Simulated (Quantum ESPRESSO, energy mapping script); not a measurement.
# MnH2O2 monolayer: exchange couplings from total energies (strain in the xy plane -3 %)

Wanted: the magnetic order of MnH2O2 monolayer, its couplings and an estimate of its ordering temperature, by PBE+U (4.6 eV), QE, GBRV.

Method: PBE with U = 4.6 eV on Mn d, ortho-atomic projectors; plane waves, U on orthogonalised atomic orbitals unless named otherwise, collinear spin, no spin–orbit coupling, in Quantum ESPRESSO 7.5.

### Step 1. The starting structure

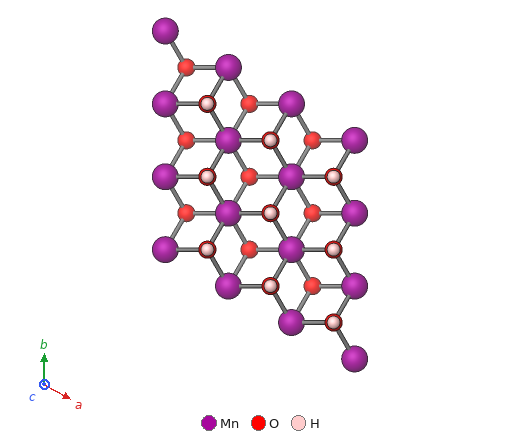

The starting structure, seen from above (manganese purple, oxygen red, hydrogen pink). 3×3×1 cells are drawn. Some periodic images of atoms are drawn too.

The cell holds 5 atoms: 1 Mn, 2 O and 2 H. Cell: a = 3.153 Å, b = 3.153 Å, c = 18.996 Å, α = 90.0°, β = 90.0°, γ = 120.0°. It derives from MnH2O2. one layer cut from the bulk crystal, unrelaxed, 15 A of vacuum. Vacuum lies along c.

This cell differs from the given one by: strain in the xy plane -3 %. Atoms follow the cell and are not relaxed.

The U corrects the self-interaction that lets semilocal functionals spread d and f electrons too far. Its value here is typed, not computed. These runs use Quantum ESPRESSO.

### Step 2. Parallel start in cell A (10 atoms)

The parallel order is the zero of energy for this cell and mesh.

The potential files are GBRV's for PBE; pw.x takes the functional from them.

pw.in

```
&control
  calculation = 'scf'
  prefix = 'pw'
  outdir = './tmp/'
  pseudo_dir = './pseudo/'
  verbosity = 'low'
/
&system
  ibrav = 0
  nat = 10
  ntyp = 3
  ecutwfc = 45
  ecutrho = 360
  nbnd = 46
  occupations = 'smearing'
  smearing = 'fd'
  degauss = 0.00367493
  nspin = 2
  starting_magnetization(1) = 0.3000
/
&electrons
  conv_thr = 2.5e-08
  electron_maxstep = 120
  mixing_beta = 0.3
  mixing_mode = 'plain'
/
ATOMIC_SPECIES
  Mn 54.9380 Mn.upf
  O 15.9990 O.upf
  H 1.0080 H.upf
CELL_PARAMETERS angstrom
  3.15250025 0.00000000 0.00000000
  -3.15250024 5.46029060 0.00000000
  0.00000000 0.00000000 18.99616000
ATOMIC_POSITIONS crystal
  Mn 0.00000000 0.00000000 0.50000000
  Mn 0.00000000 0.50000000 0.50000000
  O 0.66666667 0.16666667 0.55329900
  O 0.66666667 0.66666667 0.55329900
  O 0.33333333 0.33333333 0.44670100
  O 0.33333333 0.83333333 0.44670100
  H 0.33333333 0.33333333 0.39481700
  H 0.33333333 0.83333333 0.39481700
  H 0.66666667 0.16666667 0.60518300
  H 0.66666667 0.66666667 0.60518300
K_POINTS automatic
  8 4 1 0 0 0
HUBBARD {ortho-atomic}
U Mn-3d 4.6
```

Command:

```bash
> OMP_NUM_THREADS=1 mpirun -n 4 pw.x -nk 4 -in pw.in > pw.out
```

The program printed:

```text
Program PWSCF v.7.5 starts
[...]
unit-cell volume          =    2206.6492 (a.u.)^3
     number of atoms/cell      =           10
[...]
number of electrons       =        58.00
     number of Kohn-Sham states=           46
     kinetic-energy cutoff     =      45.0000  Ry
     charge density cutoff     =     360.0000  Ry
     scf convergence threshold =      2.5E-08
[...]
Exchange-correlation=  SLA  PW   PBX  PBC
[...]
Hubbard projectors: ortho-atomic
     Hubbard parameters of DFT+U (Dudarev formulation) in eV:
[...]
atomic species   magnetization
[...]
4 Sym. Ops., with inversion, found
[...]
number of k points=    13  Fermi-Dirac smearing, width (Ry)=  0.0037
[...]
Number of occupied Hubbard levels =   10.0000
     Atomic wfc used for Hubbard projectors are orthogonalized
[...]
iteration #  1     ecut=    45.00 Ry     beta= 0.30
[...]
Number of occupied Hubbard levels =   10.2573
[...]
total energy              =    -556.08709230 Ry
     estimated scf accuracy    <       1.61130979 Ry
     total magnetization       =    10.00 Bohr mag/cell
     absolute magnetization    =    10.00 Bohr mag/cell
     iteration #  2     ecut=    45.00 Ry     beta= 0.30
[...]
total energy              =    -556.31234066 Ry
     estimated scf accuracy    <       0.11546305 Ry
     total magnetization       =    10.00 Bohr mag/cell
     absolute magnetization    =    10.00 Bohr mag/cell
     iteration #  3     ecut=    45.00 Ry     beta= 0.30
[...]
total energy              =    -556.32223237 Ry
     estimated scf accuracy    <       0.04267659 Ry
     total magnetization       =    10.00 Bohr mag/cell
     absolute magnetization    =    10.00 Bohr mag/cell
     iteration #  4     ecut=    45.00 Ry     beta= 0.30
[...]
total energy              =    -556.32458556 Ry
     estimated scf accuracy    <       0.00170826 Ry
     total magnetization       =    10.00 Bohr mag/cell
     absolute magnetization    =    10.00 Bohr mag/cell
     iteration #  5     ecut=    45.00 Ry     beta= 0.30
[...]
total energy              =    -556.32499800 Ry
     estimated scf accuracy    <       0.00013959 Ry
     total magnetization       =    10.00 Bohr mag/cell
     absolute magnetization    =    10.00 Bohr mag/cell
     iteration #  6     ecut=    45.00 Ry     beta= 0.30
[...]
total energy              =    -556.32503292 Ry
     estimated scf accuracy    <       0.00007137 Ry
     total magnetization       =    10.00 Bohr mag/cell
     absolute magnetization    =    10.00 Bohr mag/cell
     iteration #  7     ecut=    45.00 Ry     beta= 0.30
[...]
total energy              =    -556.32505328 Ry
     estimated scf accuracy    <       0.00001040 Ry
     total magnetization       =    10.00 Bohr mag/cell
     absolute magnetization    =    10.00 Bohr mag/cell
     iteration #  8     ecut=    45.00 Ry     beta= 0.30
[...]
total energy              =    -556.32505706 Ry
     estimated scf accuracy    <       0.00000417 Ry
     total magnetization       =    10.00 Bohr mag/cell
     absolute magnetization    =    10.00 Bohr mag/cell
     iteration #  9     ecut=    45.00 Ry     beta= 0.30
[...]
total energy              =    -556.32505844 Ry
     estimated scf accuracy    <       0.00000056 Ry
     total magnetization       =    10.00 Bohr mag/cell
     absolute magnetization    =    10.00 Bohr mag/cell
     iteration # 10     ecut=    45.00 Ry     beta= 0.30
[...]
total energy              =    -556.32505871 Ry
     estimated scf accuracy    <       0.00000014 Ry
     total magnetization       =    10.00 Bohr mag/cell
     absolute magnetization    =    10.00 Bohr mag/cell
     iteration # 11     ecut=    45.00 Ry     beta= 0.30
[...]
Magnetic moment per site  (integrated on atomic sphere of radius R)
     atom   1 (R=0.273)  charge= 12.3442  magn=  4.1509
     atom   2 (R=0.273)  charge= 12.3442  magn=  4.1509
     atom   3 (R=0.129)  charge=  2.0188  magn=  0.0346
     atom   4 (R=0.129)  charge=  2.0188  magn=  0.0346
     atom   5 (R=0.129)  charge=  2.0188  magn=  0.0346
     atom   6 (R=0.129)  charge=  2.0188  magn=  0.0346
     atom   7 (R=0.129)  charge=  0.4049  magn=  0.0057
     atom   8 (R=0.129)  charge=  0.4049  magn=  0.0057
     atom   9 (R=0.129)  charge=  0.4049  magn=  0.0057
     atom  10 (R=0.129)  charge=  0.4049  magn=  0.0057
     End of self-consistent calculation
     =================== HUBBARD OCCUPATIONS ===================
     ------------------------ ATOM    1 ------------------------
     Tr[ns(  1)] (up, down, total) =   4.96204  0.26179  5.22382
     Atomic magnetic moment for atom   1 =   4.70025
     SPIN  1
     eigenvalues:
       0.986  0.986  0.995  0.997  0.997
     eigenvectors (columns):
      -0.000  0.000 -1.000 -0.000  0.000
      -0.134 -0.565  0.000 -0.740  0.340
      -0.565  0.134 -0.000 -0.340 -0.740
       0.792 -0.188 -0.000 -0.242 -0.528
       0.188  0.792  0.000 -0.528  0.242
     occupation matrix ns (before diag.):
       0.995  0.000 -0.000  0.000  0.000
       0.000  0.993  0.000 -0.000  0.005
      -0.000  0.000  0.993  0.005  0.000
       0.000 -0.000  0.005  0.990 -0.000
[...]
SPIN  2
     eigenvalues:
[...]
eigenvectors (columns):
[...]
occupation matrix ns (before diag.):
[...]
------------------------ ATOM    2 ------------------------
     Tr[ns(  2)] (up, down, total) =   4.96204  0.26179  5.22382
     Atomic magnetic moment for atom   2 =   4.70025
     SPIN  1
     eigenvalues:
[...]
eigenvectors (columns):
[...]
occupation matrix ns (before diag.):
[...]
SPIN  2
     eigenvalues:
[...]
eigenvectors (columns):
[...]
occupation matrix ns (before diag.):
       0.013  0.000  0.000  0.000  0.000
       0.000  0.071 -0.000 -0.000 -0.037
       0.000 -0.000  0.071 -0.037  0.000
       0.000 -0.000 -0.037  0.053 -0.000
       0.000 -0.037  0.000 -0.000  0.053
     Number of occupied Hubbard levels =   10.4476
 ------ SPIN UP ------------
          k = 0.0000 0.0000 0.0000 ( 11259 PWs)   bands (ev):
   -80.0226 -80.0184 -48.8157 -48.8153 -48.8066 -48.7742 -48.7614 -48.7614
   -20.3124 -19.7110 -19.6064 -19.5859  -9.2314  -8.2271  -7.7058  -6.5524
    -6.1638  -5.9926  -5.9926  -5.4774  -4.3602  -3.5772  -3.4800  -3.3633
    -3.3633  -2.9743  -2.8827  -2.5071  -2.5071  -2.5015  -0.9038   0.3657
     0.5195   0.5195   0.9256   1.3762   2.1744   3.1265   3.7560   4.9968
     5.3706   5.4548   6.0145   6.2107   6.2240   6.9134
          k = 0.0000 0.1443 0.0000 ( 11274 PWs)   bands (ev):
   -80.0218 -80.0188 -48.8141 -48.8091 -48.8066 -48.7723 -48.7695 -48.7633
   -20.2257 -19.7929 -19.6125 -19.5899  -9.0797  -8.3185  -7.7656  -7.0949
    -5.8791  -5.8371  -5.4855  -5.3506  -4.3765  -3.8867  -3.8806  -3.6593
    -3.4029  -3.1071  -2.5084  -2.4254  -2.4201  -2.2782  -0.9314   0.0387
     0.3287   0.4312   1.3361   1.7330   2.5095   3.4529   3.6982   3.9480
     4.1379   5.0212   5.7597   5.7899   6.4042   6.6209
          k = 0.0000-0.2887 0.0000 ( 11294 PWs)   bands (ev):
[...]
4.3496   4.3496   5.1648   5.1648   6.7064   6.7064
          k = 0.1250 0.0722 0.0000 ( 11265 PWs)   bands (ev):
[...]
4.9726   5.7597   6.2214   6.4042   6.8763   7.0154
          k = 0.1250 0.2165 0.0000 ( 11267 PWs)   bands (ev):
[...]
4.4127   4.8420   5.2246   6.1027   6.4139   7.1326
          k = 0.2500 0.1443 0.0000 ( 11255 PWs)   bands (ev):
[...]
5.1648   5.9516   6.6741   6.7064   7.4506   7.4946
          k = 0.2500 0.2887 0.0000 ( 11236 PWs)   bands (ev):
[...]
5.2246   5.2246   6.1027   6.1027   7.5779   7.5779
          k = 0.2500-0.0000 0.0000 ( 11235 PWs)   bands (ev):
[...]
6.0519   6.4139   7.0540   7.0995   7.1326   8.2612
          k = 0.3750 0.2165 0.0000 ( 11221 PWs)   bands (ev):
[...]
6.2214   6.6209   6.8763   7.0154   7.3621   7.9865
          k = 0.3750-0.0722 0.0000 ( 11204 PWs)   bands (ev):
[...]
6.1027   7.0540   7.0994   7.5779   8.0870   8.1698
          k =-0.5000-0.2887 0.0000 ( 11276 PWs)   bands (ev):
[...]
k =-0.5000-0.1443 0.0000 ( 11212 PWs)   bands (ev):
[...]
k =-0.5000-0.5774 0.0000 ( 11216 PWs)   bands (ev):
[...]
------ SPIN DOWN ----------
          k = 0.0000 0.0000 0.0000 ( 11259 PWs)   bands (ev):
[...]
k = 0.0000 0.1443 0.0000 ( 11274 PWs)   bands (ev):
[...]
k = 0.0000-0.2887 0.0000 ( 11294 PWs)   bands (ev):
[...]
k = 0.1250 0.0722 0.0000 ( 11265 PWs)   bands (ev):
[...]
k = 0.1250 0.2165 0.0000 ( 11267 PWs)   bands (ev):
[...]
k = 0.2500 0.1443 0.0000 ( 11255 PWs)   bands (ev):
[...]
k = 0.2500 0.2887 0.0000 ( 11236 PWs)   bands (ev):
[...]
k = 0.2500-0.0000 0.0000 ( 11235 PWs)   bands (ev):
[...]
k = 0.3750 0.2165 0.0000 ( 11221 PWs)   bands (ev):
[...]
6.8910   7.0682   7.2196   7.3089   7.6005   8.3143
          k = 0.3750-0.0722 0.0000 ( 11204 PWs)   bands (ev):
[...]
6.9065   7.3464   7.4546   7.9508   8.1830   8.2631
          k =-0.5000-0.2887 0.0000 ( 11276 PWs)   bands (ev):
[...]
6.9431   6.9431   7.2441   7.2441   7.3712   7.3713
          k =-0.5000-0.1443 0.0000 ( 11212 PWs)   bands (ev):
[...]
7.2196   7.2196   7.3089   7.3089   7.6005   7.6005
          k =-0.5000-0.5774 0.0000 ( 11216 PWs)   bands (ev):
   -74.7725 -74.7725 -43.6910 -43.6910 -43.6893 -43.6893 -43.6602 -43.6602
   -19.5002 -19.5002 -19.3474 -19.3474  -7.6107  -7.6107  -7.1005  -7.1004
    -4.6122  -4.6122  -4.0752  -4.0752  -3.8716  -3.8716  -3.2376  -3.2376
     4.5389   4.5389   4.6173   4.6173   5.2870   5.2870   5.5738   5.5738
     5.9318   5.9318   6.2052   6.2053   6.5888   6.5888   6.7696   6.7696
     7.0571   7.0571   7.8303   7.8303   8.7447   8.7447
     the Fermi energy is     0.7536 ev
!    total energy              =    -556.32505894 Ry
     estimated scf accuracy    <       0.00000001 Ry
     smearing contrib. (-TS)   =      -0.00004008 Ry
     internal energy E=F+TS    =    -556.32501886 Ry
     The total energy is F=E-TS. E is the sum of the following terms:
     one-electron contribution =   -3139.14426259 Ry
     hartree contribution      =    1579.19891016 Ry
     xc contribution           =     -86.16961954 Ry
     ewald contribution        =    1089.69597829 Ry
     Hubbard energy            =       0.09397483 Ry
     total magnetization       =    10.00 Bohr mag/cell
     absolute magnetization    =    10.00 Bohr mag/cell
     convergence has been achieved in  11 iterations
=------------------------------------------------------------------------------=
   JOB DONE.
=------------------------------------------------------------------------------=
```

Wall time 2 min (4 MPI ranks of Arm Neoverse V1, shared host); peak memory 1.9 GiB; 7.9 min of CPU time.

Spin moment in the sphere by atom:

```csv
atom,spin moment in the sphere (μB)
Mn1,4.15
Mn2,4.15
O3,0.03
O4,0.03
O5,0.03
O6,0.03
H7,0.01
H8,0.01
H9,0.01
H10,0.01
```

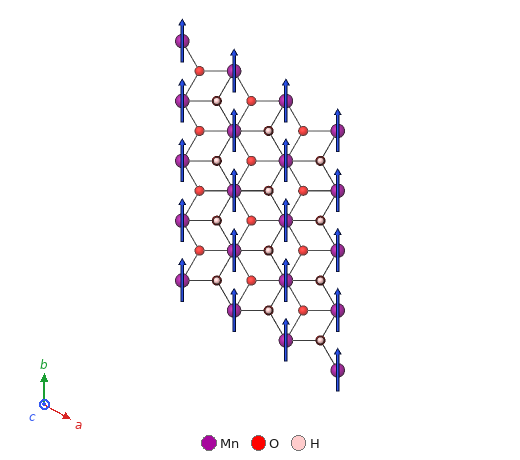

Spin moment in the sphere as arrows, the longest 4.15 μB. Up and down stand for the sign. Arrows give size and sign along the axis of quantisation, drawn up and down the page. 3×2×1 cells are drawn. Some periodic images of atoms are drawn too.

The run ends ferromagnetic.

### Step 3. Compensated +− start in cell A (10 atoms)

This order reverses 4 of the 6 neighbours at 3.15 Å and 4 of the 6 neighbours at 5.46 Å, counted for an average magnetic atom.

Changes to pw.in since step 2:

```diff
@@ -10,6 +10,6 @@
   nat = 10
-  ntyp = 3
+  ntyp = 4
   ecutwfc = 45
   ecutrho = 360
-  nbnd = 46
+  nbnd = 41
   occupations = 'smearing'
@@ -19,2 +19,3 @@
   starting_magnetization(1) = 0.3000
+  starting_magnetization(2) = -0.3000
 /
@@ -27,3 +28,4 @@
 ATOMIC_SPECIES
-  Mn 54.9380 Mn.upf
+  Mn1 54.9380 Mn.upf
+  Mn2 54.9380 Mn.upf
   O 15.9990 O.upf
@@ -35,4 +37,4 @@
 ATOMIC_POSITIONS crystal
-  Mn 0.00000000 0.00000000 0.50000000
-  Mn 0.00000000 0.50000000 0.50000000
+  Mn1 0.00000000 0.00000000 0.50000000
+  Mn2 0.00000000 0.50000000 0.50000000
   O 0.66666667 0.16666667 0.55329900
@@ -48,2 +50,3 @@
 HUBBARD {ortho-atomic}
-U Mn-3d 4.6
+U Mn1-3d 4.6
+U Mn2-3d 4.6
```

The program printed:

```text
[banner, memory and clock lines left out]
Program PWSCF v.7.5 starts
[...]
unit-cell volume          =    2206.6492 (a.u.)^3
     number of atoms/cell      =           10
[...]
number of electrons       =        58.00
     number of Kohn-Sham states=           41
     kinetic-energy cutoff     =      45.0000  Ry
     charge density cutoff     =     360.0000  Ry
     scf convergence threshold =      2.5E-08
[...]
Exchange-correlation=  SLA  PW   PBX  PBC
[...]
Hubbard projectors: ortho-atomic
     Hubbard parameters of DFT+U (Dudarev formulation) in eV:
[...]
atomic species   magnetization
[...]
4 Sym. Ops., with inversion, found
[...]
number of k points=    13  Fermi-Dirac smearing, width (Ry)=  0.0037
[...]
Number of occupied Hubbard levels =   10.0000
     Atomic wfc used for Hubbard projectors are orthogonalized
[...]
iteration #  1     ecut=    45.00 Ry     beta= 0.30
[...]
Number of occupied Hubbard levels =   10.2622
[...]
total energy              =    -556.08617628 Ry
     estimated scf accuracy    <       1.61606087 Ry
     total magnetization       =     0.00 Bohr mag/cell
     absolute magnetization    =     9.69 Bohr mag/cell
     iteration #  2     ecut=    45.00 Ry     beta= 0.30
[...]
total energy              =    -556.31379698 Ry
     estimated scf accuracy    <       0.11709896 Ry
     total magnetization       =     0.00 Bohr mag/cell
     absolute magnetization    =     9.63 Bohr mag/cell
     iteration #  3     ecut=    45.00 Ry     beta= 0.30
[...]
total energy              =    -556.32379588 Ry
     estimated scf accuracy    <       0.04352407 Ry
     total magnetization       =    -0.00 Bohr mag/cell
     absolute magnetization    =     9.64 Bohr mag/cell
[...]
total energy              =    -556.32706648 Ry
[...]
iteration # 11     ecut=    45.00 Ry     beta= 0.30
[...]
total energy              =    -556.32706660 Ry
     estimated scf accuracy    <       0.00000005 Ry
     total magnetization       =     0.00 Bohr mag/cell
     absolute magnetization    =     9.67 Bohr mag/cell
     iteration # 12     ecut=    45.00 Ry     beta= 0.30
[...]
Magnetic moment per site  (integrated on atomic sphere of radius R)
     atom   1 (R=0.273)  charge= 12.3433  magn=  4.1432
     atom   2 (R=0.273)  charge= 12.3433  magn= -4.1432
[...]
SPIN  1
     eigenvalues:
[...]
eigenvectors (columns):
[...]
occupation matrix ns (before diag.):
[...]
SPIN  2
     eigenvalues:
[...]
eigenvectors (columns):
[...]
occupation matrix ns (before diag.):
[...]
-0.000 -0.000  0.005  0.990 -0.000
       0.000  0.004  0.000 -0.000  0.990
     Number of occupied Hubbard levels =   10.4517
 ------ SPIN UP ------------
          k = 0.0000 0.0000 0.0000 ( 11259 PWs)   bands (ev):
   -80.0142 -74.7784 -48.8048 -48.7838 -48.7601 -43.7037 -43.6650 -43.6393
   -20.2069 -19.5383 -19.5346 -19.4857  -8.9318  -7.8414  -7.5907  -6.4892
    -5.7088  -5.5961  -4.8037  -4.2166  -4.1092  -3.4430  -3.2618  -2.6375
[...]
6.2779
          k = 0.0000 0.1443 0.0000 ( 11274 PWs)   bands (ev):
[...]
5.8892
          k = 0.0000-0.2887 0.0000 ( 11294 PWs)   bands (ev):
[...]
5.6404
          k = 0.1250 0.0722 0.0000 ( 11265 PWs)   bands (ev):
[...]
k = 0.2500-0.0000 0.0000 ( 11235 PWs)   bands (ev):
[...]
k = 0.3750-0.0722 0.0000 ( 11204 PWs)   bands (ev):
[...]
k =-0.5000-0.2887 0.0000 ( 11276 PWs)   bands (ev):
[...]
k =-0.5000-0.1443 0.0000 ( 11212 PWs)   bands (ev):
[...]
k =-0.5000-0.5774 0.0000 ( 11216 PWs)   bands (ev):
[...]
------ SPIN DOWN ----------
[...]
k = 0.0000-0.2887 0.0000 ( 11294 PWs)   bands (ev):
[...]
k = 0.2500 0.2887 0.0000 ( 11236 PWs)   bands (ev):
[...]
k = 0.2500-0.0000 0.0000 ( 11235 PWs)   bands (ev):
[...]
k = 0.3750 0.2165 0.0000 ( 11221 PWs)   bands (ev):
[...]
k = 0.3750-0.0722 0.0000 ( 11204 PWs)   bands (ev):
[...]
k =-0.5000-0.2887 0.0000 ( 11276 PWs)   bands (ev):
[...]
k =-0.5000-0.1443 0.0000 ( 11212 PWs)   bands (ev):
[...]
6.9703
          k =-0.5000-0.5774 0.0000 ( 11216 PWs)   bands (ev):
[...]
-3.2063  -2.7241  -2.2707  -0.4815  -0.2737   4.4649   4.5168   4.7528
     4.7563   5.2722   5.5377   5.8950   5.9801   6.1988   6.5314   6.7432
     6.7477
     the Fermi energy is     0.7267 ev
!    total energy              =    -556.32706668 Ry
     estimated scf accuracy    <       0.00000002 Ry
     smearing contrib. (-TS)   =      -0.00000613 Ry
     internal energy E=F+TS    =    -556.32706055 Ry
     The total energy is F=E-TS. E is the sum of the following terms:
     one-electron contribution =   -3139.18807337 Ry
     hartree contribution      =    1579.23206047 Ry
     xc contribution           =     -86.16288406 Ry
     ewald contribution        =    1089.69597829 Ry
     Hubbard energy            =       0.09585812 Ry
     total magnetization       =     0.00 Bohr mag/cell
     absolute magnetization    =     9.67 Bohr mag/cell
     convergence has been achieved in  12 iterations
```

Elapsed: 2.1 min, on 4 MPI ranks; peak memory 1.9 GiB.

Spin moment in the sphere by atom:

```csv
atom,spin moment in the sphere (μB)
Mn1,4.14
Mn2,-4.14
O3,0.01
O4,-0.01
O5,-0.01
O6,0.01
H7,0.00
H8,0.00
H9,0.00
H10,0.00
```

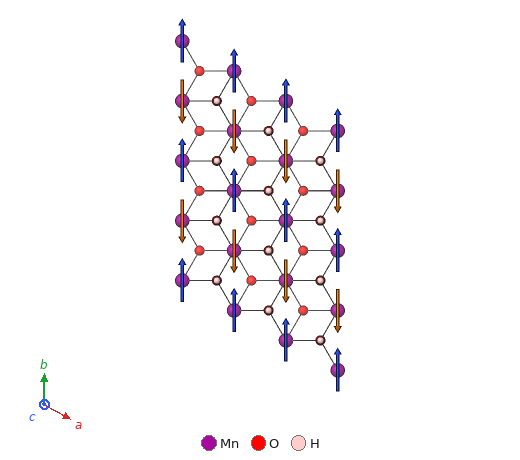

Spin moment in the sphere as arrows, the longest 4.14 μB. Up and down stand for the sign. Arrows give size and sign along the axis of quantisation, drawn up and down the page. The two directions have two colours. 3×2×1 cells are drawn. Some periodic images of atoms are drawn too.

The run ends antiferromagnetic, 13.77 meV a magnetic atom below the parallel order of its cell.

(Part 1 of 2 ends here.)

[Logs and program files are shortened in this print: banners, set-up blocks, solver, clock and traceback lines can be left out without a mark of their own.]

[Logs are printed without paths, hosts, clocks, repeated set-up lines and the standing remarks that a program may print on its own settings, such as how far it seeks lower states.]

[Hosts, paths, dates, database ids (printed as entryN), source tags and the programs' standing remarks are cut or masked in the printed files.]

[Where a cell is said to come from a database of computed structures, the database is the Materials Project.]
